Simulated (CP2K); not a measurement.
# A workflow on quartet C2H5O

Wanted: energy and gradient (quartet C2H5O, UCAM-B3LYP/def2-SVP), then energy and forces (doublet C2H5O, UCAM-B3LYP/def2-SVPD), then energy and forces (quartet C2H5O, UCAM-B3LYP/def2-SVPD), then energy and forces (doublet C2H5O, UCAM-B3LYP/def2-TZVP), then energy and forces (quartet C2H5O, UCAM-B3LYP/def2-TZVP) of C2H5O. 

Program for the calculation: CP2K 2026.2.

1 further run of the same task is left out (it didn't finish).

## (1) The molecule

The species is C2H5O (8 atoms), meant as a quartet with charge 0. As SMILES of the parent species, `CC[O]`. The shape is that of a PBE0-D4/def2-TZVP optimisation. That shape belongs to the parent species and isn't relaxed for this state.

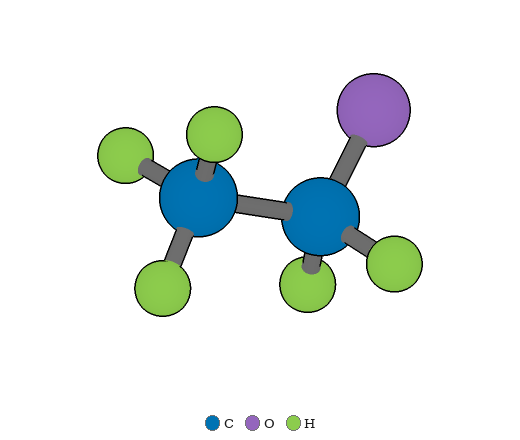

Viewed from a chosen angle; carbon blue, oxygen purple, hydrogen green.

## (2) Energy and forces at UCAM-B3LYP/def2-SVP (run 1)

The input, molecule.inp:

```
&FORCE_EVAL
  METHOD QUICKSTEP
  &DFT
    BASIS_SET_FILE_NAME ./def2_svp.basis
    POTENTIAL_FILE_NAME POTENTIAL
    MULTIPLICITY 4
    UKS T
    ! Quickstep
    &QS
      METHOD GAPW
      EPS_DEFAULT 1.0E-10
    &END QS
    ! plane-wave cutoff in Ry
    &MGRID
      CUTOFF 280
      REL_CUTOFF 50
      NGRIDS 4
    &END MGRID
    ! no periodic images
    &POISSON
      PERIODIC NONE
      POISSON_SOLVER MULTIPOLE
    &END POISSON
    &SCF
      SCF_GUESS ATOMIC
      EPS_SCF 1.0E-06
      MAX_SCF 100
      ADDED_MOS 10
      &DIAGONALIZATION
        ALGORITHM STANDARD
      &END DIAGONALIZATION
      &MIXING
        METHOD DIRECT_P_MIXING
        ALPHA 0.4
      &END MIXING
    &END SCF
    &XC
      &XC_FUNCTIONAL
        &HYB_GGA_XC_CAM_B3LYP
        &END HYB_GGA_XC_CAM_B3LYP
      &END XC_FUNCTIONAL
      ! exact exchange
      &HF
        FRACTION 1.0
        &SCREENING
          EPS_SCHWARZ 1.0E-09
        &END SCREENING
        &INTERACTION_POTENTIAL
          POTENTIAL_TYPE MIX_CL
          SCALE_COULOMB 0.19
          SCALE_LONGRANGE 0.46
          OMEGA 0.33
        &END INTERACTION_POTENTIAL
        &MEMORY
          MAX_MEMORY 1750
        &END MEMORY
      &END HF
    &END XC
    ! extra output
    &PRINT
      &MOMENTS
        PERIODIC F
        REFERENCE COM
        MAX_MOMENT 1
      &END MOMENTS
      &MO ON
        ENERGIES T
        OCCUPATION_NUMBERS T
        NDIGITS 6
        &EACH
          QS_SCF 0
        &END EACH
        ADD_LAST NUMERIC
      &END MO
      &HIRSHFELD OFF
      &END HIRSHFELD
    &END PRINT
  &END DFT
  &SUBSYS
    &CELL
      ABC 11.3 11 10.5
      PERIODIC NONE
    &END CELL
    &COORD
      SCALED T
      C    0.45091150   0.55457727   0.47670952
      C    0.52538938   0.44960455   0.52473810
      O    0.63899115   0.47662273   0.55523333
      H    0.36100885   0.52450455   0.45473810
      H    0.48966372   0.59315909   0.39047143
      H    0.44586726   0.62622273   0.54844286
      H    0.52799115   0.37377727   0.45532857
      H    0.48520354   0.40608636   0.60952857
    &END COORD
    &KIND C
      BASIS_SET def2-SVP
      POTENTIAL ALL
    &END KIND
    &KIND O
      BASIS_SET def2-SVP
      POTENTIAL ALL
    &END KIND
    &KIND H
      BASIS_SET def2-SVP
      POTENTIAL ALL
    &END KIND
  &END SUBSYS
  ! extra output
  &PRINT
    &FORCES ON
    &END FORCES
  &END PRINT
&END FORCE_EVAL

&GLOBAL
  PROJECT_NAME molecule
  RUN_TYPE ENERGY_FORCE
  PRINT_LEVEL MEDIUM
&END GLOBAL
```

Command:

```console
OMP_NUM_THREADS=2 cp2k.psmp -i molecule.inp > molecule.out 2>&1
```

The log of the run:

```text
CP2K| version string:                                       CP2K version 2026.2
[...]
 GLOBAL| Method name                                                        CP2K
[...]
 GLOBAL| Run type                                                   ENERGY_FORCE
[...]
 DFT| Spin unrestricted (spin-polarized) Kohn-Sham calculation               UKS
 DFT| Multiplicity                                                             4
[...]
 DFT| Charge                                                                   0
[...]
 FUNCTIONAL| HYB_GGA_XC_CAM_B3LYP:
[...]
 QS| Method:                                                                GAPW
[...]
 QS| Density cutoff [a.u.]:                                                140.0
[...]
 QS| Relative density cutoff [a.u.]:                                        25.0
[...]
                             - Atoms:                                          8
[...]
                             - Spherical basis functions:                     67
[...]
 Number of electrons:                                                         14
[...]
     1 P_Mix/Diag. 0.40E+00    6.9     1.83528786      -154.8142119448 -1.55E+02
[...]
    33 DIIS/Diag.  0.88E-07    5.8     0.00000071      -153.8794071969 -6.54E-13
  *** SCF run converged in    33 steps ***
[...]
  Overlap energy of the core charge distribution:               0.00000370930255
  Self energy of the core charge distribution:               -138.18798326031791
  Core Hamiltonian energy:                                    -18.65947036409952
  Hartree energy:                                              47.73877707661070
  Exchange-correlation energy:                                 -6.07801933564017
  Hartree-Fock Exchange energy:                                -5.75441969596444
[...]
 ENERGY| Total FORCE_EVAL ( QS ) energy [hartree]           -153.879407196927957
[...]
```

Wall time 2.9 min (2 threads of Intel Xeon Platinum 8259CL at 2.50GHz (Skylake/Cascade Lake), shared host); peak memory 1.1 GiB.

## (3) The doublet: energy and gradient at UCAM-B3LYP/def2-SVPD (run 2)

The input, molecule.inp:

```
&GLOBAL
  PROJECT_NAME molecule
  RUN_TYPE ENERGY_FORCE
  PRINT_LEVEL MEDIUM
&END GLOBAL

&FORCE_EVAL
  METHOD QS
  &DFT
    BASIS_SET_FILE_NAME ./def2_svpd.basis
    POTENTIAL_FILE_NAME POTENTIAL
    MULTIPLICITY 2
    UKS T
    &QS
      METHOD GAPW
      EPS_DEFAULT 1.0E-10
    &END QS
    &MGRID
      CUTOFF 280
      REL_CUTOFF 50
      NGRIDS 4
    &END MGRID
    &POISSON
      PERIODIC NONE
      POISSON_SOLVER MULTIPOLE
    &END POISSON
    &SCF
      SCF_GUESS ATOMIC
      EPS_SCF 1.0E-06
      MAX_SCF 30
      &OT
        MINIMIZER DIIS
        PRECONDITIONER FULL_ALL
      &END OT
      &OUTER_SCF
        EPS_SCF 1.0E-06
        MAX_SCF 5
      &END OUTER_SCF
    &END SCF
    &XC
      &XC_FUNCTIONAL
        &HYB_GGA_XC_CAM_B3LYP
        &END HYB_GGA_XC_CAM_B3LYP
      &END XC_FUNCTIONAL
      &HF
        FRACTION 1.0
        &SCREENING
          EPS_SCHWARZ 1.0E-09
        &END SCREENING
        &INTERACTION_POTENTIAL
          POTENTIAL_TYPE MIX_CL
          SCALE_COULOMB 0.19
          SCALE_LONGRANGE 0.46
          OMEGA 0.33
        &END INTERACTION_POTENTIAL
        &MEMORY
          MAX_MEMORY 1750
        &END MEMORY
      &END HF
    &END XC
    &PRINT
      &MOMENTS
        PERIODIC F
        REFERENCE COM
        MAX_MOMENT 1
      &END MOMENTS
      &MO_CUBES
        NLUMO 3
        NHOMO -1
        WRITE_CUBE F
      &END MO_CUBES
      &HIRSHFELD OFF
      &END HIRSHFELD
    &END PRINT
  &END DFT
  &SUBSYS
    &CELL
      ABC 11.3 11 10.5
      PERIODIC NONE
    &END CELL
    &COORD
      SCALED T
      C    0.45091150   0.55457727   0.47670952
      C    0.52538938   0.44960455   0.52473810
      O    0.63899115   0.47662273   0.55523333
      H    0.36100885   0.52450455   0.45473810
      H    0.48966372   0.59315909   0.39047143
      H    0.44586726   0.62622273   0.54844286
      H    0.52799115   0.37377727   0.45532857
      H    0.48520354   0.40608636   0.60952857
    &END COORD
    &KIND C
      BASIS_SET def2-SVPD
      POTENTIAL ALL
    &END KIND
    &KIND O
      BASIS_SET def2-SVPD
      POTENTIAL ALL
    &END KIND
    &KIND H
      BASIS_SET def2-SVPD
      POTENTIAL ALL
    &END KIND
  &END SUBSYS
  &PRINT
    &FORCES ON
    &END FORCES
  &END PRINT
&END FORCE_EVAL
```

Command:

```console
OMP_NUM_THREADS=2 cp2k.psmp -i molecule.inp -o molecule.out
```

The log of the run:

```text
CP2K| version string:                                       CP2K version 2026.2
 CP2K| Input file name                                              molecule.inp

[... 295 lines left out ...]
  Step     Update method      Time    Convergence         Total energy    Change
[... 135 lines left out ...]
  Decoupling Energy:                                               0.0001137756
[... 157 lines left out ...]
  Decoupling Energy:                                               0.0001138186
[... 134 lines left out ...]
  Decoupling Energy:                                               0.0005781826
[... 141 lines left out ...]
  outer SCF loop FAILED to converge after    6 iterations or  180 steps
[... 5 lines left out ...]
 *  \___/     SCF run NOT converged. To continue the calculation regardless,   *
 *    |             please set the keyword IGNORE_CONVERGENCE_FAILURE.         *
[... 5 lines left out ...]
 ===== Routine Calling Stack =====

            4 scf_env_do_scf
            3 qs_energies
            2 qs_forces
            1 CP2K
```

Run time: 16 min. Hardware: 2 threads of Intel Xeon Platinum 8259CL at 2.50GHz (Skylake/Cascade Lake), shared host; peak memory 1.2 GiB.

The iterations ended before the threshold was met.

Runs 3 to 4 aren't shown in full; the table further down has their settings and results.

## (4) Energy and forces at UCAM-B3LYP/def2-TZVP (run 5)

The input, calc.inp:

```
&GLOBAL
    PROJECT_NAME calc
    RUN_TYPE ENERGY_FORCE
    PRINT_LEVEL MEDIUM
&END GLOBAL

&FORCE_EVAL
    METHOD QS
    &DFT
        BASIS_SET_FILE_NAME ./def2_tzvp.basis
        POTENTIAL_FILE_NAME POTENTIAL
        MULTIPLICITY 4
        SPIN_POLARIZED T
        &QS
            METHOD GAPW
            EPS_DEFAULT 1.0E-10
        &END QS
        &MGRID
            CUTOFF 280
            REL_CUTOFF 50
            NGRIDS 4
        &END MGRID
        # no periodic images
        &POISSON
            PERIODIC NONE
            POISSON_SOLVER MULTIPOLE
        &END POISSON
        # SCF settings
        &SCF
            SCF_GUESS ATOMIC
            EPS_SCF 1.0E-06
            MAX_SCF 100
            ADDED_MOS 10
            &DIAGONALIZATION
                ALGORITHM STANDARD
            &END DIAGONALIZATION
            &MIXING
                METHOD DIRECT_P_MIXING
                ALPHA 0.4
            &END MIXING
        &END SCF
        &XC
            &XC_FUNCTIONAL
                &HYB_GGA_XC_CAM_B3LYP
                &END HYB_GGA_XC_CAM_B3LYP
            &END XC_FUNCTIONAL
            &HF
                FRACTION 1.0
                &SCREENING
                    EPS_SCHWARZ 1.0E-09
                &END SCREENING
                &INTERACTION_POTENTIAL
                    POTENTIAL_TYPE MIX_CL
                    SCALE_COULOMB 0.19
                    SCALE_LONGRANGE 0.46
                    OMEGA 0.33
                &END INTERACTION_POTENTIAL
                &MEMORY
                    MAX_MEMORY 1750
                &END MEMORY
            &END HF
        &END XC
        &PRINT
            &MOMENTS
                PERIODIC F
                REFERENCE COM
                MAX_MOMENT 1
            &END MOMENTS
            &MO ON
                ENERGIES T
                OCCUPATION_NUMBERS T
                NDIGITS 6
                &EACH
                    QS_SCF 0
                &END EACH
                ADD_LAST NUMERIC
            &END MO
            &HIRSHFELD OFF
            &END HIRSHFELD
        &END PRINT
    &END DFT
    # atoms, cell and kinds
    &SUBSYS
        # vacuum box
        &CELL
            ABC 11.3 11 10.5
            PERIODIC NONE
        &END CELL
        &COORD
            SCALED T
            C    0.45091150   0.55457727   0.47670952
            C    0.52538938   0.44960455   0.52473810
            O    0.63899115   0.47662273   0.55523333
            H    0.36100885   0.52450455   0.45473810
            H    0.48966372   0.59315909   0.39047143
            H    0.44586726   0.62622273   0.54844286
            H    0.52799115   0.37377727   0.45532857
            H    0.48520354   0.40608636   0.60952857
        &END COORD
        &KIND C
            BASIS_SET def2-TZVP
            POTENTIAL ALL
        &END KIND
        &KIND O
            BASIS_SET def2-TZVP
            POTENTIAL ALL
        &END KIND
        &KIND H
            BASIS_SET def2-TZVP
            POTENTIAL ALL
        &END KIND
    &END SUBSYS
    # extra output
    &PRINT
        &FORCES ON
        &END FORCES
    &END PRINT
&END FORCE_EVAL
```

Command:

```console
OMP_NUM_THREADS=2 cp2k.psmp calc.inp > calc.out
```

The log of the run:

```text
CP2K| version string:                                       CP2K version 2026.2
[...]
 GLOBAL| Method name                                                        CP2K
[...]
 GLOBAL| Run type                                                   ENERGY_FORCE
[...]
 DFT| Spin unrestricted (spin-polarized) Kohn-Sham calculation               UKS
 DFT| Multiplicity                                                             4
[...]
 DFT| Charge                                                                   0
[...]
 FUNCTIONAL| HYB_GGA_XC_CAM_B3LYP:
[...]
 QS| Method:                                                                GAPW
[...]
 QS| Density cutoff [a.u.]:                                                140.0
[...]
 QS| Relative density cutoff [a.u.]:                                        25.0
[...]
                             - Atoms:                                          8
[...]
                             - Spherical basis functions:                    123
[...]
 Number of electrons:                                                         14
[...]
     1 P_Mix/Diag. 0.40E+00   12.1     5.57981889      -154.9926739175 -1.55E+02
[...]
    43 DIIS/Diag.  0.25E-07    4.8     0.00000074      -154.0771038992  1.14E-13
  *** SCF run converged in    43 steps ***
[...]
  Overlap energy of the core charge distribution:               0.00000370930255
  Self energy of the core charge distribution:               -138.18798326031791
  Core Hamiltonian energy:                                    -18.70050359020708
  Hartree energy:                                              44.87097462877311
  Exchange-correlation energy:                                 -5.33595687119878
  Hartree-Fock Exchange energy:                                -5.75230218603364
[...]
 ENERGY| Total FORCE_EVAL ( QS ) energy [hartree]           -154.077103899186085
[...]
```

It took 4 min on 2 threads of Intel Xeon Platinum 8259CL at 2.50GHz (Skylake/Cascade Lake), shared host; peak memory 1.2 GiB.

## (5) Overview of the runs

```tsv
run	level	iteration cap	solver	partner	energy (Eh)	dipole moment (D)	HOMO energy (eV)	⟨S²⟩	wall time
1	UCAM-B3LYP/def2-SVP	100	DIAG	other spin	-153.879407	2.40	-1.32	3.760	2.9 min
2	UCAM-B3LYP/def2-SVPD	30	OT	base	not converged	–	–	–	16 min
3	UCAM-B3LYP/def2-SVPD	100	DIAG	other spin	-153.920833	2.73	-2.33	3.761	4.4 min
4	UCAM-B3LYP/def2-TZVP	30	OT	base	not converged	–	–	–	16 min
5	UCAM-B3LYP/def2-TZVP	100	DIAG	other spin	-154.077104	1.89	-1.85	3.762	4 min
```

## (6) What came out

```
                                                       quantity          value
                      run 5, UCAM-B3LYP/def2-TZVP: total energy  -154.07710 Eh
                     run 5, UCAM-B3LYP/def2-TZVP: dipole moment         1.89 D
run 5, UCAM-B3LYP/def2-TZVP: HOMO energy (highest over α and β)       -1.85 eV
                              run 5, UCAM-B3LYP/def2-TZVP: ⟨S²⟩          3.762
          run 5, UCAM-B3LYP/def2-TZVP: largest force on an atom     4.101 eV/Å
```

**Reading.** The dipole moment (its size) runs from 1.89 D (UCAM-B3LYP/def2-TZVP) to 2.73 D (UCAM-B3LYP/def2-SVPD). All runs together took 43 min, the longest 16 min. 2 of the 5 runs did not end normally.
